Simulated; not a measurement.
**CH₃AlBrF (SMILES [CH3][Al]([F])[Br]): density, localisation and related maps**

Input

```
basis:
  gaussian:
    orbitals: def2-TZVPD
crystal:
  periodic: [false, false, false]
  atoms:
    - {symbol: C, position_ang: [-0.086352, 1.683055, 1.070068]}
    - {symbol: Al, position_ang: [0.827522, 0.465750, 2.256186]}
    - {symbol: Br, position_ang: [-0.219415, -0.828322, 3.765288]}
    - {symbol: F, position_ang: [2.483700, 0.322654, 2.205599]}
    - {symbol: H, position_ang: [0.126446, 1.426129, 0.019533]}
    - {symbol: H, position_ang: [-1.176033, 1.667629, 1.217927]}
    - {symbol: H, position_ang: [0.272184, 2.713265, 1.228441]}
hamiltonian:
  xc: pbe0
output: {forces: true, orbitals: {seedname: orbitals}}
```

Command:

```sh
dft run input.yaml --threads 2 --pin off --max-ram 4350MiB --events-out events.jsonl --progress --plain --runs-dir runs
```

Geometry: PBE0-D3(BJ)/def2-SVP.

Level of theory: isolated molecule in a Gaussian basis; Kohn-Sham density functional theory, functional PBE0.

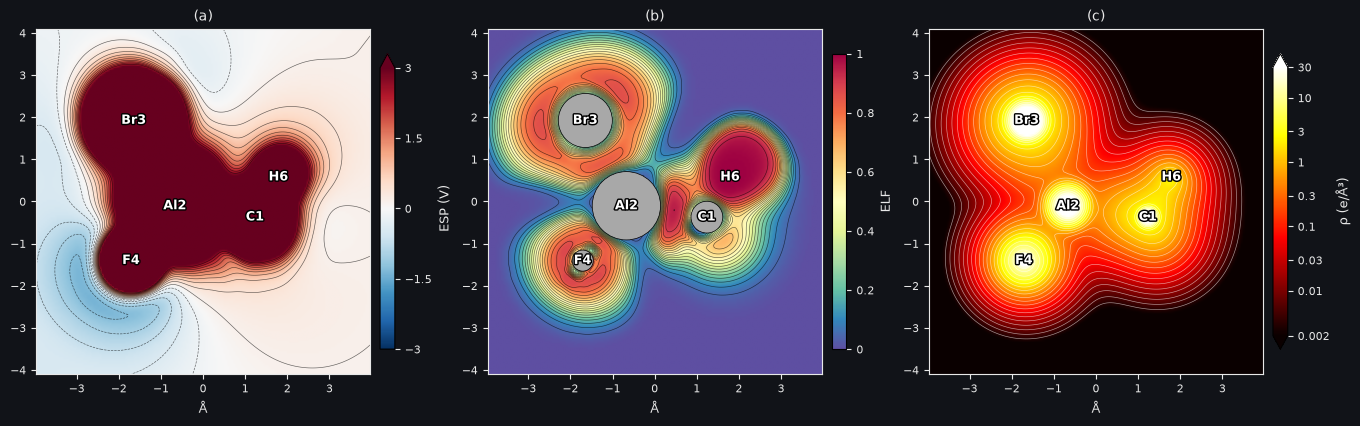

Figure 1. (a) molecular electrostatic potential; (b) electron localisation function; (c) electron density on the plane of atoms Br3, Al2 and F4. Grey discs cover the atomic cores in the ELF map.

Question: Read the bonding off the picture.

Answer: The section cuts through C, Al, Br, F and H sites. Al–F (1.66 Å): the density is about 0.87 e/Å³ at the midpoint; the ELF peaks at about 0.85 in the valence shell of F, 0.7 Å from its nucleus, and is about 0.35 at the midpoint. C–Al (1.93 Å): ρ at the midpoint is about 0.75 e/Å³; the ELF peaks at about 0.95 between the atoms; a polar covalent bond. Al–Br (2.25 Å): the density is about 0.67 e/Å³ at the midpoint; the ELF peaks at about 0.85 in the valence shell of Br, 1.1 Å from its nucleus, and is about 0.85 at the midpoint. C–H (1.10 Å): ρ at the midpoint is about 1.9 e/Å³; the ELF climbs to about 1 towards the hydrogen, as it does in any bond to H (an ordinary covalent bond to hydrogen). The ELF also peaks beside F4 and Br3, away from the bonds: lone-pair regions. In this plane, outside the dense part of the molecule, the potential is most negative (−1.4 V) near F4.

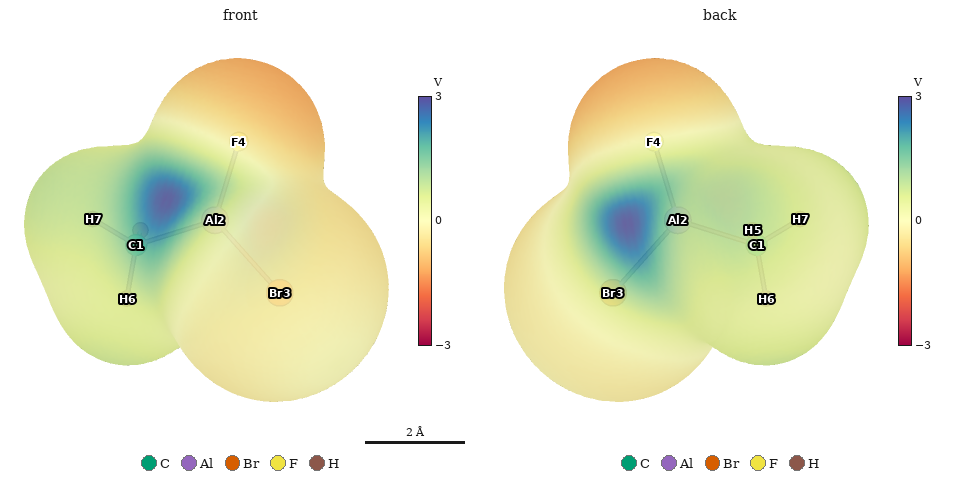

Figure 2. The molecular electrostatic potential painted on the density surface at 0.001 e/bohr³, seen from the front and from behind; red is negative and blue positive.

Question: Which sites attract a positive test charge, and which a negative one?

Answer: A positive charge is drawn to the negative regions and a negative charge to the positive ones. The most negative region (about −1.1 V) lies over F4, the most positive (about +2.8 V) over Al2.

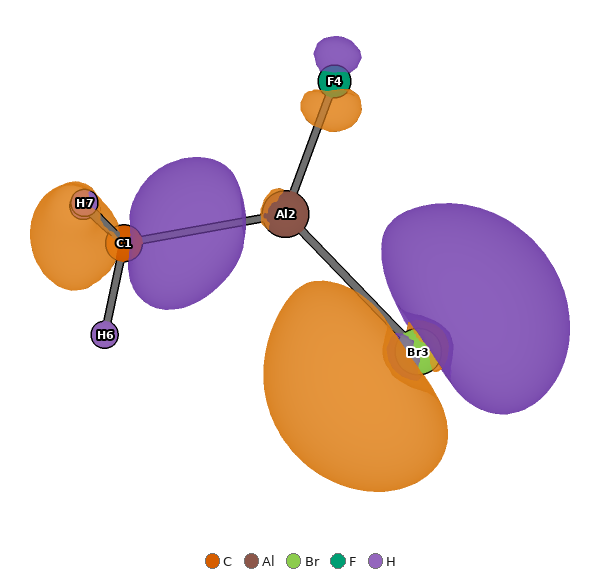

Figure 3. One frontier orbital at ±0.1 Å⁻³ᐟ² (orange and purple are the two phases), seen across its widest extent.

Question: Which orbital is it: HOMO or LUMO?

Answer: The HOMO, at −8.64 eV. Its weight (Hirshfeld) is mainly on Br3 (about 80 %) and C1 (about 10 %); largely a lone pair of Br3.

The run behind this (7 atoms in its input) needed 9 s of wall time on 2 threads of Intel Xeon Platinum 8259CL (Skylake/Cascade Lake). The host was shared, and the program was a development build.
